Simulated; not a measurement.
## Molecular dynamics of BSiSbH$_{3}$OF (part 2 of 3)

Continued. System: BSiSbH$_{3}$OF. Method: RKS B3LYP-D4/def2-SVP. It belongs to a series of runs on one base structure; here: dynamics from the highest image of the converged band.

Geometry of the input (Å):
```
F  -2.5624  -0.3986  1.0288
Sb -1.5501  0.8436  -0.0859
B  0.5310  0.8490  0.8339
Si 1.0895  -0.2152  -0.6277
O  -0.5793  -0.6403  -1.2475
H  1.0052  1.3239  1.8251
H  2.1510  -0.5115  -1.6229
H  0.0072  -1.3079  -0.1595
```

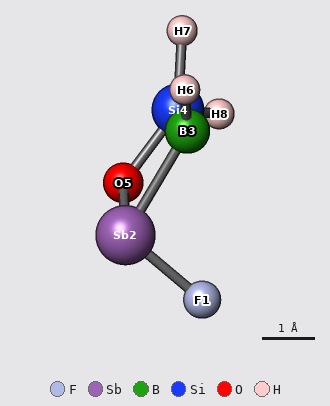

Figure 1. The geometry at step 137 of the log (ball-and-stick view, seen at an oblique angle; atoms are numbered from 1 in the order of the input).

What the program printed, continued:
```
md step    84: t =    42.00 fs  T =  1764.3 K  F+E_penalty+E_count = -19899.31785476 eV  E_kin = 1.368319 eV  conserved = -19897.94953610 eV  (34 SCF iters, 3 dispersion substeps)
md step    85: t =    42.50 fs  T =  1702.3 K  F+E_penalty+E_count = -19899.26965021 eV  E_kin = 1.320213 eV  conserved = -19897.94943765 eV  (34 SCF iters, 3 dispersion substeps)
md step    86: t =    43.00 fs  T =  1652.6 K  F+E_penalty+E_count = -19899.23109830 eV  E_kin = 1.281725 eV  conserved = -19897.94937321 eV  (34 SCF iters, 3 dispersion substeps)
md step    87: t =    43.50 fs  T =  1616.6 K  F+E_penalty+E_count = -19899.20311309 eV  E_kin = 1.253788 eV  conserved = -19897.94932466 eV  (34 SCF iters, 3 dispersion substeps)
md step    88: t =    44.00 fs  T =  1595.0 K  F+E_penalty+E_count = -19899.18633184 eV  E_kin = 1.237050 eV  conserved = -19897.94928164 eV  (34 SCF iters, 3 dispersion substeps)
md step    89: t =    44.50 fs  T =  1588.7 K  F+E_penalty+E_count = -19899.18133489 eV  E_kin = 1.232098 eV  conserved = -19897.94923732 eV  (34 SCF iters, 3 dispersion substeps)
md step    90: t =    45.00 fs  T =  1598.3 K  F+E_penalty+E_count = -19899.18873711 eV  E_kin = 1.239544 eV  conserved = -19897.94919333 eV  (34 SCF iters, 3 dispersion substeps)
md step    91: t =    45.50 fs  T =  1624.6 K  F+E_penalty+E_count = -19899.20916791 eV  E_kin = 1.260012 eV  conserved = -19897.94915627 eV  (34 SCF iters, 3 dispersion substeps)
md step    92: t =    46.00 fs  T =  1668.5 K  F+E_penalty+E_count = -19899.24316231 eV  E_kin = 1.294022 eV  conserved = -19897.94914038 eV  (34 SCF iters, 3 dispersion substeps)
md step    93: t =    46.50 fs  T =  1730.1 K  F+E_penalty+E_count = -19899.29094916 eV  E_kin = 1.341784 eV  conserved = -19897.94916561 eV  (31 SCF iters, 3 dispersion substeps)
md step    94: t =    47.00 fs  T =  1808.8 K  F+E_penalty+E_count = -19899.35211293 eV  E_kin = 1.402855 eV  conserved = -19897.94925763 eV  (35 SCF iters, 3 dispersion substeps)
md step    95: t =    47.50 fs  T =  1902.7 K  F+E_penalty+E_count = -19899.42507424 eV  E_kin = 1.475631 eV  conserved = -19897.94944274 eV  (35 SCF iters, 3 dispersion substeps)
md step    96: t =    48.00 fs  T =  2007.6 K  F+E_penalty+E_count = -19899.50677059 eV  E_kin = 1.557049 eV  conserved = -19897.94972204 eV  (35 SCF iters, 3 dispersion substeps)
md step    97: t =    48.50 fs  T =  2119.3 K  F+E_penalty+E_count = -19899.59375448 eV  E_kin = 1.643649 eV  conserved = -19897.95010506 eV  (35 SCF iters, 5 dispersion substeps)
md step    98: t =    49.00 fs  T =  2232.7 K  F+E_penalty+E_count = -19899.68220705 eV  E_kin = 1.731572 eV  conserved = -19897.95063497 eV  (35 SCF iters, 5 dispersion substeps)
md step    99: t =    49.50 fs  T =  2338.1 K  F+E_penalty+E_count = -19899.76466397 eV  E_kin = 1.813319 eV  conserved = -19897.95134473 eV  (35 SCF iters, 5 dispersion substeps)
md step   100: t =    50.00 fs  T =  2421.4 K  F+E_penalty+E_count = -19899.83013355 eV  E_kin = 1.877910 eV  conserved = -19897.95222379 eV  (34 SCF iters, 5 dispersion substeps)
md step   101: t =    50.50 fs  T =  2465.9 K  F+E_penalty+E_count = -19899.86569021 eV  E_kin = 1.912477 eV  conserved = -19897.95321345 eV  (35 SCF iters, 5 dispersion substeps)
md step   102: t =    51.00 fs  T =  2454.3 K  F+E_penalty+E_count = -19899.85757300 eV  E_kin = 1.903421 eV  conserved = -19897.95415199 eV  (35 SCF iters, 5 dispersion substeps)
md step   103: t =    51.50 fs  T =  2371.0 K  F+E_penalty+E_count = -19899.79356458 eV  E_kin = 1.838836 eV  conserved = -19897.95472864 eV  (34 SCF iters, 5 dispersion substeps)
md step   104: t =    52.00 fs  T =  2208.9 K  F+E_penalty+E_count = -19899.66760272 eV  E_kin = 1.713104 eV  conserved = -19897.95449914 eV  (35 SCF iters, 5 dispersion substeps)
md step   105: t =    52.50 fs  T =  1976.7 K  F+E_penalty+E_count = -19899.48614010 eV  E_kin = 1.533059 eV  conserved = -19897.95308141 eV  (35 SCF iters, 5 dispersion substeps)
md step   106: t =    53.00 fs  T =  1705.5 K  F+E_penalty+E_count = -19899.27321773 eV  E_kin = 1.322681 eV  conserved = -19897.95053665 eV  (34 SCF iters, 5 dispersion substeps)
md step   107: t =    53.50 fs  T =  1445.6 K  F+E_penalty+E_count = -19899.06881401 eV  E_kin = 1.121136 eV  conserved = -19897.94767842 eV  (34 SCF iters, 5 dispersion substeps)
md step   108: t =    54.00 fs  T =  1251.5 K  F+E_penalty+E_count = -19898.91645185 eV  E_kin = 0.970615 eV  conserved = -19897.94583657 eV  (35 SCF iters, 5 dispersion substeps)
md step   109: t =    54.50 fs  T =  1157.8 K  F+E_penalty+E_count = -19898.84391554 eV  E_kin = 0.897976 eV  conserved = -19897.94593967 eV  (35 SCF iters, 5 dispersion substeps)
md step   110: t =    55.00 fs  T =  1163.2 K  F+E_penalty+E_count = -19898.84990087 eV  E_kin = 0.902158 eV  conserved = -19897.94774243 eV  (35 SCF iters, 5 dispersion substeps)
md step   111: t =    55.50 fs  T =  1234.1 K  F+E_penalty+E_count = -19898.90721216 eV  E_kin = 0.957126 eV  conserved = -19897.95008621 eV  (32 SCF iters, 5 dispersion substeps)
md step   112: t =    56.00 fs  T =  1324.6 K  F+E_penalty+E_count = -19898.97919572 eV  E_kin = 1.027339 eV  conserved = -19897.95185699 eV  (35 SCF iters, 5 dispersion substeps)
md step   113: t =    56.50 fs  T =  1397.3 K  F+E_penalty+E_count = -19899.03630051 eV  E_kin = 1.083691 eV  conserved = -19897.95260986 eV  (35 SCF iters, 5 dispersion substeps)
md step   114: t =    57.00 fs  T =  1432.6 K  F+E_penalty+E_count = -19899.06354919 eV  E_kin = 1.111048 eV  conserved = -19897.95250111 eV  (35 SCF iters, 5 dispersion substeps)
md step   115: t =    57.50 fs  T =  1427.7 K  F+E_penalty+E_count = -19899.05915519 eV  E_kin = 1.107238 eV  conserved = -19897.95191719 eV  (35 SCF iters, 5 dispersion substeps)
md step   116: t =    58.00 fs  T =  1390.1 K  F+E_penalty+E_count = -19899.02926777 eV  E_kin = 1.078072 eV  conserved = -19897.95119592 eV  (35 SCF iters, 5 dispersion substeps)
md step   117: t =    58.50 fs  T =  1331.2 K  F+E_penalty+E_count = -19898.98298780 eV  E_kin = 1.032453 eV  conserved = -19897.95053456 eV  (35 SCF iters, 5 dispersion substeps)
md step   118: t =    59.00 fs  T =  1262.6 K  F+E_penalty+E_count = -19898.92925888 eV  E_kin = 0.979249 eV  conserved = -19897.95001026 eV  (35 SCF iters, 5 dispersion substeps)
md step   119: t =    59.50 fs  T =  1193.8 K  F+E_penalty+E_count = -19898.87550793 eV  E_kin = 0.925880 eV  conserved = -19897.94962839 eV  (35 SCF iters, 5 dispersion substeps)
md step   120: t =    60.00 fs  T =  1132.1 K  F+E_penalty+E_count = -19898.82734410 eV  E_kin = 0.877979 eV  conserved = -19897.94936496 eV  (35 SCF iters, 5 dispersion substeps)
md step   121: t =    60.50 fs  T =  1082.4 K  F+E_penalty+E_count = -19898.78867831 eV  E_kin = 0.839489 eV  conserved = -19897.94918940 eV  (35 SCF iters, 5 dispersion substeps)
md step   122: t =    61.00 fs  T =  1048.1 K  F+E_penalty+E_count = -19898.76196502 eV  E_kin = 0.812891 eV  conserved = -19897.94907369 eV  (35 SCF iters, 5 dispersion substeps)
md step   123: t =    61.50 fs  T =  1031.0 K  F+E_penalty+E_count = -19898.74858293 eV  E_kin = 0.799585 eV  conserved = -19897.94899799 eV  (36 SCF iters, 5 dispersion substeps)
md step   124: t =    62.00 fs  T =  1032.0 K  F+E_penalty+E_count = -19898.74930067 eV  E_kin = 0.800348 eV  conserved = -19897.94895265 eV  (35 SCF iters, 5 dispersion substeps)
md step   125: t =    62.50 fs  T =  1051.7 K  F+E_penalty+E_count = -19898.76457334 eV  E_kin = 0.815635 eV  conserved = -19897.94893872 eV  (36 SCF iters, 5 dispersion substeps)
md step   126: t =    63.00 fs  T =  1090.3 K  F+E_penalty+E_count = -19898.79456048 eV  E_kin = 0.845596 eV  conserved = -19897.94896413 eV  (35 SCF iters, 5 dispersion substeps)
md step   127: t =    63.50 fs  T =  1147.5 K  F+E_penalty+E_count = -19898.83899308 eV  E_kin = 0.889955 eV  conserved = -19897.94903830 eV  (35 SCF iters, 5 dispersion substeps)
md step   128: t =    64.00 fs  T =  1222.1 K  F+E_penalty+E_count = -19898.89700437 eV  E_kin = 0.947833 eV  conserved = -19897.94917096 eV  (36 SCF iters, 5 dispersion substeps)
md step   129: t =    64.50 fs  T =  1312.0 K  F+E_penalty+E_count = -19898.96691002 eV  E_kin = 1.017538 eV  conserved = -19897.94937210 eV  (35 SCF iters, 5 dispersion substeps)
md step   130: t =    65.00 fs  T =  1413.5 K  F+E_penalty+E_count = -19899.04591886 eV  E_kin = 1.096268 eV  conserved = -19897.94965045 eV  (32 SCF iters, 5 dispersion substeps)
md step   131: t =    65.50 fs  T =  1521.3 K  F+E_penalty+E_count = -19899.12990374 eV  E_kin = 1.179896 eV  conserved = -19897.95000787 eV  (34 SCF iters, 5 dispersion substeps)
md step   132: t =    66.00 fs  T =  1628.5 K  F+E_penalty+E_count = -19899.21341729 eV  E_kin = 1.262982 eV  conserved = -19897.95043487 eV  (34 SCF iters, 5 dispersion substeps)
md step   133: t =    66.50 fs  T =  1726.6 K  F+E_penalty+E_count = -19899.28995920 eV  E_kin = 1.339052 eV  conserved = -19897.95090747 eV  (35 SCF iters, 5 dispersion substeps)
md step   134: t =    67.00 fs  T =  1806.5 K  F+E_penalty+E_count = -19899.35243975 eV  E_kin = 1.401060 eV  conserved = -19897.95137976 eV  (35 SCF iters, 5 dispersion substeps)
md step   135: t =    67.50 fs  T =  1859.5 K  F+E_penalty+E_count = -19899.39392035 eV  E_kin = 1.442149 eV  conserved = -19897.95177113 eV  (34 SCF iters, 5 dispersion substeps)
md step   136: t =    68.00 fs  T =  1878.4 K  F+E_penalty+E_count = -19899.40880441 eV  E_kin = 1.456835 eV  conserved = -19897.95196940 eV  (34 SCF iters, 5 dispersion substeps)
md step   137: t =    68.50 fs  T =  1860.1 K  F+E_penalty+E_count = -19899.39448838 eV  E_kin = 1.442643 eV  conserved = -19897.95184529 eV  (35 SCF iters, 5 dispersion substeps)
md step   138: t =    69.00 fs  T =  1807.6 K  F+E_penalty+E_count = -19899.35318769 eV  E_kin = 1.401877 eV  conserved = -19897.95131061 eV  (34 SCF iters, 5 dispersion substeps)
md step   139: t =    69.50 fs  T =  1731.3 K  F+E_penalty+E_count = -19899.29313634 eV  E_kin = 1.342741 eV  conserved = -19897.95039526 eV  (34 SCF iters, 5 dispersion substeps)
md step   140: t =    70.00 fs  T =  1648.8 K  F+E_penalty+E_count = -19899.22805172 eV  E_kin = 1.278750 eV  conserved = -19897.94930167 eV  (34 SCF iters, 5 dispersion substeps)
md step   141: t =    70.50 fs  T =  1580.5 K  F+E_penalty+E_count = -19899.17414218 eV  E_kin = 1.225778 eV  conserved = -19897.94836417 eV  (34 SCF iters, 5 dispersion substeps)
md step   142: t =    71.00 fs  T =  1543.9 K  F+E_penalty+E_count = -19899.14526590 eV  E_kin = 1.197365 eV  conserved = -19897.94790083 eV  (34 SCF iters, 5 dispersion substeps)
md step   143: t =    71.50 fs  T =  1547.7 K  F+E_penalty+E_count = -19899.14836762 eV  E_kin = 1.200333 eV  conserved = -19897.94803500 eV  (34 SCF iters, 5 dispersion substeps)
md step   144: t =    72.00 fs  T =  1589.9 K  F+E_penalty+E_count = -19899.18166636 eV  E_kin = 1.233034 eV  conserved = -19897.94863258 eV  (34 SCF iters, 5 dispersion substeps)
md step   145: t =    72.50 fs  T =  1659.5 K  F+E_penalty+E_count = -19899.23648156 eV  E_kin = 1.287075 eV  conserved = -19897.94940685 eV  (34 SCF iters, 5 dispersion substeps)
md step   146: t =    73.00 fs  T =  1742.3 K  F+E_penalty+E_count = -19899.30130884 eV  E_kin = 1.351220 eV  conserved = -19897.95008919 eV  (34 SCF iters, 5 dispersion substeps)
md step   147: t =    73.50 fs  T =  1824.8 K  F+E_penalty+E_count = -19899.36576506 eV  E_kin = 1.415228 eV  conserved = -19897.95053709 eV  (34 SCF iters, 5 dispersion substeps)
md step   148: t =    74.00 fs  T =  1898.1 K  F+E_penalty+E_count = -19899.42280381 eV  E_kin = 1.472064 eV  conserved = -19897.95074006 eV  (34 SCF iters, 5 dispersion substeps)
md step   149: t =    74.50 fs  T =  1957.6 K  F+E_penalty+E_count = -19899.46903085 eV  E_kin = 1.518268 eV  conserved = -19897.95076302 eV  (29 SCF iters, 5 dispersion substeps)
md step   150: t =    75.00 fs  T =  2002.6 K  F+E_penalty+E_count = -19899.50385791 eV  E_kin = 1.553172 eV  conserved = -19897.95068542 eV  (32 SCF iters, 5 dispersion substeps)
md step   151: t =    75.50 fs  T =  2034.4 K  F+E_penalty+E_count = -19899.52834534 eV  E_kin = 1.577773 eV  conserved = -19897.95057273 eV  (33 SCF iters, 5 dispersion substeps)
md step   152: t =    76.00 fs  T =  2055.0 K  F+E_penalty+E_count = -19899.54422711 eV  E_kin = 1.593765 eV  conserved = -19897.95046255 eV  (32 SCF iters, 5 dispersion substeps)
md step   153: t =    76.50 fs  T =  2066.8 K  F+E_penalty+E_count = -19899.55329362 eV  E_kin = 1.602921 eV  conserved = -19897.95037234 eV  (34 SCF iters, 5 dispersion substeps)
md step   154: t =    77.00 fs  T =  2071.8 K  F+E_penalty+E_count = -19899.55707708 eV  E_kin = 1.606771 eV  conserved = -19897.95030644 eV  (33 SCF iters, 5 dispersion substeps)
md step   155: t =    77.50 fs  T =  2071.4 K  F+E_penalty+E_count = -19899.55673891 eV  E_kin = 1.606476 eV  conserved = -19897.95026281 eV  (34 SCF iters, 5 dispersion substeps)
md step   156: t =    78.00 fs  T =  2066.7 K  F+E_penalty+E_count = -19899.55307136 eV  E_kin = 1.602834 eV  conserved = -19897.95023716 eV  (34 SCF iters, 5 dispersion substeps)
md step   157: t =    78.50 fs  T =  2058.3 K  F+E_penalty+E_count = -19899.54655402 eV  E_kin = 1.596327 eV  conserved = -19897.95022667 eV  (34 SCF iters, 5 dispersion substeps)
md step   158: t =    79.00 fs  T =  2046.5 K  F+E_penalty+E_count = -19899.53741390 eV  E_kin = 1.587184 eV  conserved = -19897.95023023 eV  (34 SCF iters, 5 dispersion substeps)
md step   159: t =    79.50 fs  T =  2031.3 K  F+E_penalty+E_count = -19899.52565884 eV  E_kin = 1.575409 eV  conserved = -19897.95024959 eV  (34 SCF iters, 5 dispersion substeps)
md step   160: t =    80.00 fs  T =  2012.4 K  F+E_penalty+E_count = -19899.51105446 eV  E_kin = 1.560765 eV  conserved = -19897.95028991 eV  (34 SCF iters, 5 dispersion substeps)
md step   161: t =    80.50 fs  T =  1989.1 K  F+E_penalty+E_count = -19899.49303819 eV  E_kin = 1.542680 eV  conserved = -19897.95035813 eV  (33 SCF iters, 5 dispersion substeps)
md step   162: t =    81.00 fs  T =  1960.0 K  F+E_penalty+E_count = -19899.47059794 eV  E_kin = 1.520136 eV  conserved = -19897.95046237 eV  (34 SCF iters, 5 dispersion substeps)
md step   163: t =    81.50 fs  T =  1923.2 K  F+E_penalty+E_count = -19899.44215471 eV  E_kin = 1.491547 eV  conserved = -19897.95060745 eV  (33 SCF iters, 5 dispersion substeps)
md step   164: t =    82.00 fs  T =  1875.7 K  F+E_penalty+E_count = -19899.40550976 eV  E_kin = 1.454718 eV  conserved = -19897.95079171 eV  (34 SCF iters, 5 dispersion substeps)
md step   165: t =    82.50 fs  T =  1814.1 K  F+E_penalty+E_count = -19899.35791893 eV  E_kin = 1.406919 eV  conserved = -19897.95099951 eV  (33 SCF iters, 5 dispersion substeps)
md step   166: t =    83.00 fs  T =  1734.5 K  F+E_penalty+E_count = -19899.29639854 eV  E_kin = 1.345209 eV  conserved = -19897.95118932 eV  (34 SCF iters, 5 dispersion substeps)
md step   167: t =    83.50 fs  T =  1633.8 K  F+E_penalty+E_count = -19899.21840860 eV  E_kin = 1.267123 eV  conserved = -19897.95128580 eV  (29 SCF iters, 5 dispersion substeps)
md step   168: t =    84.00 fs  T =  1510.9 K  F+E_penalty+E_count = -19899.12301095 eV  E_kin = 1.171825 eV  conserved = -19897.95118602 eV  (34 SCF iters, 5 dispersion substeps)
md step   169: t =    84.50 fs  T =  1368.8 K  F+E_penalty+E_count = -19899.01240341 eV  E_kin = 1.061616 eV  conserved = -19897.95078697 eV  (34 SCF iters, 5 dispersion substeps)
md step   170: t =    85.00 fs  T =  1216.3 K  F+E_penalty+E_count = -19898.89336527 eV  E_kin = 0.943316 eV  conserved = -19897.95004886 eV  (34 SCF iters, 5 dispersion substeps)
md step   171: t =    85.50 fs  T =  1068.4 K  F+E_penalty+E_count = -19898.77768330 eV  E_kin = 0.828614 eV  conserved = -19897.94906970 eV  (34 SCF iters, 5 dispersion substeps)
md step   172: t =    86.00 fs  T =   944.4 K  F+E_penalty+E_count = -19898.68052909 eV  E_kin = 0.732421 eV  conserved = -19897.94810854 eV  (34 SCF iters, 5 dispersion substeps)
md step   173: t =    86.50 fs  T =   862.6 K  F+E_penalty+E_count = -19898.61652257 eV  E_kin = 0.669020 eV  conserved = -19897.94750301 eV  (34 SCF iters, 5 dispersion substeps)
md step   174: t =    87.00 fs  T =   834.6 K  F+E_penalty+E_count = -19898.59476503 eV  E_kin = 0.647277 eV  conserved = -19897.94748781 eV  (35 SCF iters, 5 dispersion substeps)
md step   175: t =    87.50 fs  T =   860.5 K  F+E_penalty+E_count = -19898.61542295 eV  E_kin = 0.667377 eV  conserved = -19897.94804643 eV  (35 SCF iters, 5 dispersion substeps)
md step   176: t =    88.00 fs  T =   929.7 K  F+E_penalty+E_count = -19898.66996178 eV  E_kin = 0.721041 eV  conserved = -19897.94892080 eV  (34 SCF iters, 5 dispersion substeps)
md step   177: t =    88.50 fs  T =  1025.2 K  F+E_penalty+E_count = -19898.74489757 eV  E_kin = 0.795126 eV  conserved = -19897.94977155 eV  (35 SCF iters, 5 dispersion substeps)
md step   178: t =    89.00 fs  T =  1130.1 K  F+E_penalty+E_count = -19898.82680930 eV  E_kin = 0.876458 eV  conserved = -19897.95035150 eV  (35 SCF iters, 5 dispersion substeps)
md step   179: t =    89.50 fs  T =  1232.0 K  F+E_penalty+E_count = -19898.90610049 eV  E_kin = 0.955517 eV  conserved = -19897.95058341 eV  (34 SCF iters, 5 dispersion substeps)
md step   180: t =    90.00 fs  T =  1325.3 K  F+E_penalty+E_count = -19898.97834807 eV  E_kin = 1.027825 eV  conserved = -19897.95052325 eV  (34 SCF iters, 5 dispersion substeps)
md step   181: t =    90.50 fs  T =  1409.7 K  F+E_penalty+E_count = -19899.04361721 eV  E_kin = 1.093324 eV  conserved = -19897.95029336 eV  (34 SCF iters, 5 dispersion substeps)
md step   182: t =    91.00 fs  T =  1488.9 K  F+E_penalty+E_count = -19899.10474072 eV  E_kin = 1.154725 eV  conserved = -19897.95001588 eV  (34 SCF iters, 5 dispersion substeps)
md step   183: t =    91.50 fs  T =  1567.5 K  F+E_penalty+E_count = -19899.16548383 eV  E_kin = 1.215695 eV  conserved = -19897.94978893 eV  (34 SCF iters, 5 dispersion substeps)
md step   184: t =    92.00 fs  T =  1649.6 K  F+E_penalty+E_count = -19899.22905682 eV  E_kin = 1.279383 eV  conserved = -19897.94967337 eV  (30 SCF iters, 5 dispersion substeps)
md step   185: t =    92.50 fs  T =  1737.4 K  F+E_penalty+E_count = -19899.29716705 eV  E_kin = 1.347474 eV  conserved = -19897.94969300 eV  (34 SCF iters, 5 dispersion substeps)
md step   186: t =    93.00 fs  T =  1830.7 K  F+E_penalty+E_count = -19899.36963426 eV  E_kin = 1.419798 eV  conserved = -19897.94983642 eV  (34 SCF iters, 5 dispersion substeps)
md step   187: t =    93.50 fs  T =  1927.0 K  F+E_penalty+E_count = -19899.44453161 eV  E_kin = 1.494466 eV  conserved = -19897.95006520 eV  (34 SCF iters, 5 dispersion substeps)
md step   188: t =    94.00 fs  T =  2022.3 K  F+E_penalty+E_count = -19899.51874229 eV  E_kin = 1.568418 eV  conserved = -19897.95032439 eV  (34 SCF iters, 5 dispersion substeps)
md step   189: t =    94.50 fs  T =  2112.3 K  F+E_penalty+E_count = -19899.58875360 eV  E_kin = 1.638192 eV  conserved = -19897.95056153 eV  (34 SCF iters, 5 dispersion substeps)
md step   190: t =    95.00 fs  T =  2192.8 K  F+E_penalty+E_count = -19899.65142179 eV  E_kin = 1.700682 eV  conserved = -19897.95073967 eV  (34 SCF iters, 5 dispersion substeps)
```

Cost: the B3LYP-D4/def2-SVP dynamics run behind this (8 atoms in its input) needed 4.1 min of wall time on 2 threads of AMD EPYC 9R45 (Zen 5), with a peak memory of 0.25 GiB. The command was `dft run input.yaml --threads 2 --pin off --max-ram 3072MiB --backend cpu --events-out ev --progress --plain --runs-dir out`. The host was shared, and the program was a development build.
